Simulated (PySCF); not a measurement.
# As⁻: atomic calculation

- system: As⁻, configuration 1s2 2s2 2p6 3s2 3p6 3d10 4s2 4p4, multiplicity 3.
- method: unrestricted PBE0, aug-cc-pwCVTZ-PP with ECP10, scalar-relativistic core potential (PySCF)

The program's output (extracts):
```
damping factor = 0
level_shift factor = 0
DIIS = <class 'pyscf.scf.diis.CDIIS'>
diis_start_cycle = 1
diis_space = 10
diis_damp = 0
SCF conv_tol = 1e-09
SCF conv_tol_grad = None
number electrons alpha = 13  beta = 11
XC functionals = PBE0
    C. Adamo and V. Barone.,  J. Chem. Phys. 110, 6158 (1999)
    M. Ernzerhof and G. E. Scuseria.,  J. Chem. Phys. 110, 5029 (1999)
cycle= 1 E= -332.420671286073  delta_E= -0.0167  |g|= 0.0218  |ddm|= 0.423
cycle= 2 E= -332.421018946272  delta_E= -0.000348  |g|= 0.00605  |ddm|= 0.0886
cycle= 3 E= -332.421083332106  delta_E= -6.44e-05  |g|= 0.00679  |ddm|= 0.0321
cycle= 4 E= -332.421113228217  delta_E= -2.99e-05  |g|= 0.00215  |ddm|= 0.0124
cycle= 5 E= -332.421121079718  delta_E= -7.85e-06  |g|= 0.000891  |ddm|= 0.00829
cycle= 6 E= -332.421125015848  delta_E= -3.94e-06  |g|= 0.000116  |ddm|= 0.00926
cycle= 7 E= -332.421125067218  delta_E= -5.14e-08  |g|= 7.46e-06  |ddm|= 0.00118
cycle= 8 E= -332.421125067319  delta_E= -1.01e-10  |g|= 1.51e-06  |ddm|= 4.22e-05
converged SCF energy = -332.421125067319  <S^2> = 2.0087625  2S+1 = 3.005836
```

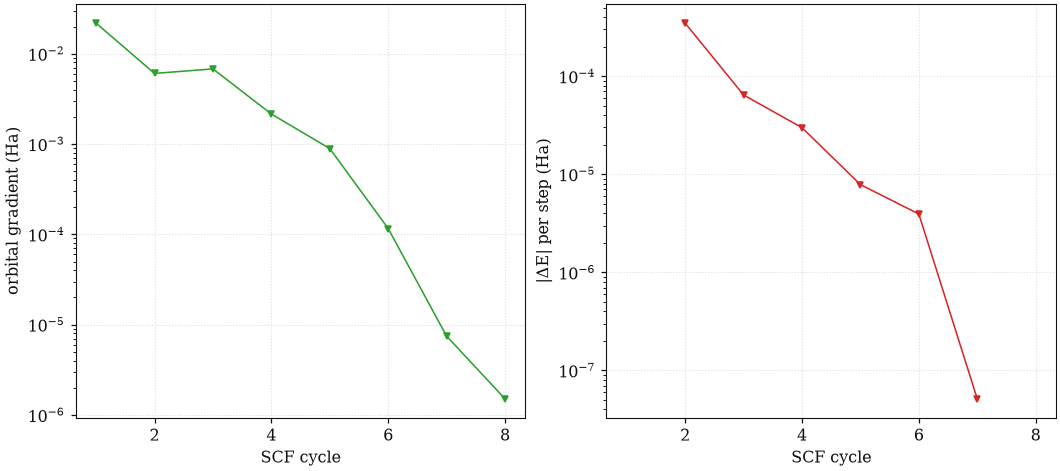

**Figure 1.** Convergence: orbital gradient and change of the energy from step to step (the smallest changes aren't drawn) against the SCF cycle. The residual falls almost steadily, with no more than small rises or pauses. It goes from 0.022 to 1.5×10⁻⁶ in 8 steps.

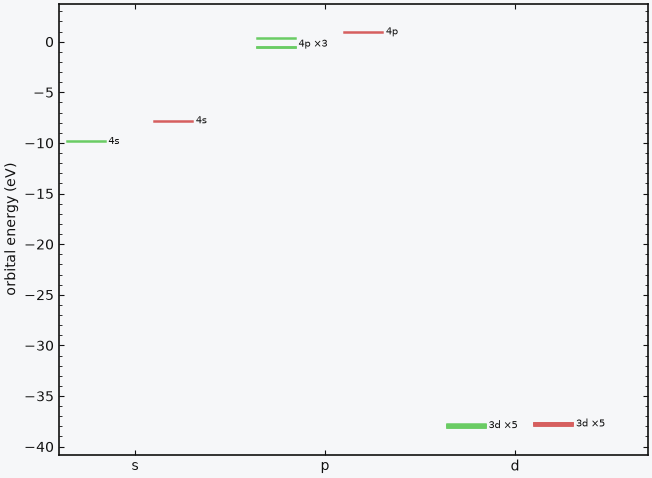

**Figure 2.** Orbital energies of the mean field, from the top down to −38.1 eV, by angular momentum, α spin at the left of each column and β at the right; ×n counts the orbitals under one label. The highest filled orbital is 4p β at 0.990 eV, the lowest empty one p β at 3.02 eV. A filled level above zero isn't a property of the atom (see the remarks).

Input file:
```python
from pyscf import gto, scf, dft, mp, cc
mol = gto.M(atom="As 0 0 0", charge=-1, spin=2, symmetry="D2h",
            basis="aug-cc-pwCVTZ-PP",
            ecp="aug-cc-pwCVTZ-PP")
mf = dft.UKS(mol, xc="PBE0")
mf.irrep_nelec = {'Ag': (4, 4), 'B1g': (1, 1), 'B2g': (1, 1), 'B3g': (1, 1), 'B1u': (2, 1), 'B2u': (2, 2), 'B3u': (2, 1)}
mf.kernel()
```

The script is an equivalent of what the driver set up; the driver started from orbitals of its own, so the log can be shorter than this script's would be, and it computed the properties (radii, ⟨L²⟩, response) afterwards. It held the occupations shell by shell, which the script's counts by irreducible representation don't always enforce.

Summary:

- outcome: converged; a filled orbital lies above zero
- total energy (valence electrons, under a core potential): −332.421125 hartree
- ⟨S²⟩: 2.009
- ⟨L²⟩: 2.04
- SCF iterations: 8
- hardware: 1 CPU thread, shared host
- CPU time: 2.4 s (integrals apart)

Remarks:

The highest filled orbital (4p, 0.990 eV) lies above zero. That is common for anions, where the functional's self-interaction leaves the outer electrons unbound; only the finite basis holds them, so such levels depend on it.
